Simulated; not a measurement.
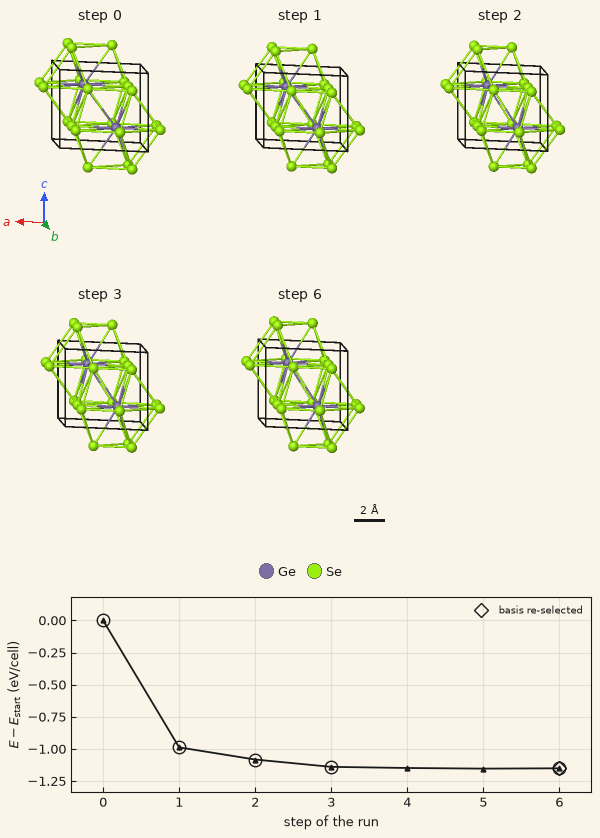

Frames of a relaxation of solid GeSe₃ (built on the Ni3Sn (D0_19)_194 type) (coarse preliminary run), marked on the history of the run. Style: ball-and-stick. Shown: the cell of the calculation, from a free direction.

Case: Ni3Sn (D0_19) type (P6_3/mmc, No. 194).

These are results of an electronic-structure code, DFT PBE, scalar-relativistic, plane waves, PAW, not measurements. Settings: plane-wave cutoff 420 eV; k-point mesh 3 × 3 × 4; occupations gaussian; smearing width 0.1 eV; no spin polarisation; cell and atoms relaxed; force threshold 0.04 eV/Å; at most 70 steps.

Question: Describe the path.

Answer: Over 5 accepted moves (6 points after the start) the energy falls by 1.150 eV per cell of the calculation. The largest force component goes from 0.52 to 0.022 eV/Å. The pressure goes from −7.39 to −0.10 GPa. The SCF was repeated once at an unchanged geometry on a basis and grid sized afresh for the cell, which shifted the energy by 2.5 meV per cell of the calculation at most. The largest moves relative to the cell, 0.11 Å, are those of Se atoms. Ge stays in place. Cell: a = b 6.546 → 6.052 Å (−7.5 %), c 5.254 → 5.302 Å (+0.9 %). Volume −13.7 %. Near-neighbour distances that change, for instance: Se–Se 3.267 → 2.833 Å, Ge–Se 3.273 → 3.028 Å, Ge–Se 3.234 → 3.115 Å, Se–Se 3.280 → 3.219 Å. The space group stays P6_3/mmc (No. 194). Energy changes below include the shifts from bases selected anew. From step 0 to 1: Se atoms move most (0.08 Å), volume −13.1 %, energy −0.987 eV per cell of the calculation. From step 1 to 2: Se atoms move most (0.07 Å), volume −2.9 %, energy −94.6 meV per cell of the calculation. From step 2 to 3: Se atoms move most (0.02 Å), volume +1.3 %, energy −56.9 meV per cell of the calculation. From step 3 to 6: volume +1.0 %, energy −11.3 meV per cell of the calculation.

Timing: a run of the PBE cell relaxation behind this (8 atoms in its input) took 63 s of wall time on one thread of Arm Neoverse V1, with a peak memory of 0.49 GiB. Launch command: `dft run input.yaml --threads 1 --pin off --max-ram 2560MiB --backend cpu --events-out ev --progress --plain --runs-dir out`. The host was shared, so the time is rough. The program was a development build.
